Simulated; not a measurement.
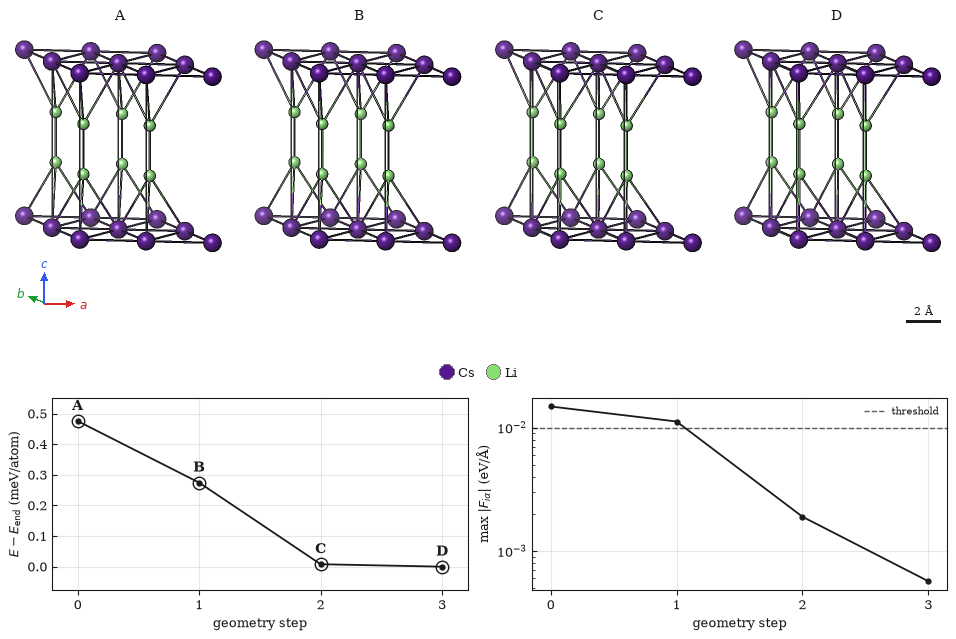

Frames of a relaxation of a crystal of CsLi$_{2}$ (a generated structure, set up in Pm), marked on the history of the run. Style: ball-and-stick. Shown: the cell of the calculation, repeated 2 × 2 × 1 with one cell outlined, slightly off an axis.

The run lets the atoms move in a fixed cell, from this start: strain = -0.04. The cell is held at a strain of −4.0 % (one member of a series).

All numbers below come from Kohn-Sham DFT of a periodic cell, PBE, built-in PAW.

Input file:
```yaml
crystal:
  lattice:
    - [3.96633, -0.0793266, 0.0]
    - [-2.051869, 3.4746134, 0.0]
    - [0.0, 0.0, 10.02838]
  atoms:
    - { symbol: Cs, position: [0.0, 0.0, 0.0] }
    - { symbol: Li, position: [0.33333, 0.66667, 0.34863] }
    - { symbol: Li, position: [0.33333, 0.66667, 0.65137] }
hamiltonian:
  xc: pbe
  pseudopotentials: { kind: paw }
kpoints:
  mp_grid: { grid: [8, 8, 3] }
scf:
  occupations: { method: fermi_dirac, width: 0.05 }
output:
  forces: true
  stress: true
  eigenvalues: true
relax:
  f_tol: 0.01
  max_steps: 40
```

Launched with:
```bash
dft run input.yaml --threads 2 --pin off --max-ram 5632MiB --backend cpu --events-out ev --progress --plain --runs-dir out
```

**Describe the path.**

After 3 geometry steps the energy has fallen by 0.5 meV per atom. Largest force component: 0.015 eV/Å at the start, 0.00057 eV/Å at the end. The largest move is that of the Cs atom, 0.13 Å roughly along +a. Largest moves by element: Cs 0.13 Å, Li 0.06 Å. The cell stays as it was. Some distances before and after: Cs–Li 4.158 → 4.259 Å, Cs–Li 4.201 → 4.124 Å, Li–Li 3.036 → 3.026 Å. The space group stays Pm (No. 6). Cost: 23 s on 2 threads of Intel(R) Xeon(R) Platinum 8375C CPU @ 2.90GHz (Ice Lake), with other jobs on the host, peak memory 0.48 GiB. From step 0 to 1: the Cs atom moves most (0.03 Å), energy −0.2 meV per atom. From step 1 to 2: the Cs atom moves most (0.09 Å), energy −0.3 meV per atom. From step 2 to 3: energy 0.0 meV per atom.
